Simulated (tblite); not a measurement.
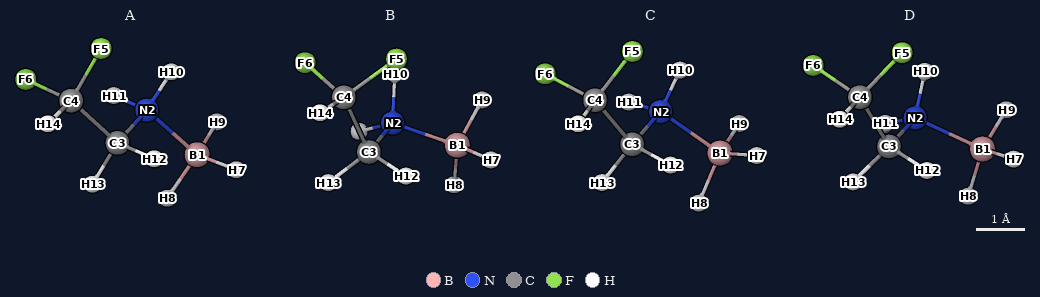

4 geometries from one relaxation of C$_{2}$H$_{8}$BF$_{2}$N, in shuffled order. Style: ball-and-stick. Shown from a free direction.

The calculation used GFN2-xTB geometry optimisation, gas phase in tblite 0.8.0. 

Q: Order the frames from highest to lowest energy.

A: B, D, C, A. They are steps 0, 26, 43, 104, at +0.760 eV, +0.155 eV, +0.046 eV relative to the last. After 104 geometry steps the energy has fallen by 0.760 eV. The largest moves after the best rigid fit, 0.86 Å, are those of H10 and H11. By element the largest moves are H 0.86 Å, F 0.81 Å, N 0.44 Å, B 0.31 Å, C 0.28 Å. Among the contacts that change: B1–N2 1.519 → 1.651 Å, C4–F5 1.404 → 1.357 Å, N2–H10 1.058 → 1.017 Å, N2–H11 1.046 → 1.017 Å. Among the angles between lasting bonds that change: N2–B1–H7 113.8° → 105.8°, H7–B1–H9 105.3° → 113.2°, N2–C3–C4 104.8° → 111.8°. Among other motions, groups turn about N2–C3 by about 45°, B1–N2 by about 35°.

Run time: the GFN2-xTB geometry optimisation behind this (14 atoms in its input) took 0.73 s (wall time) on one thread of Arm Neoverse N1, with a peak memory of 0.18 GiB. The host was shared with other jobs, which can slow a run.
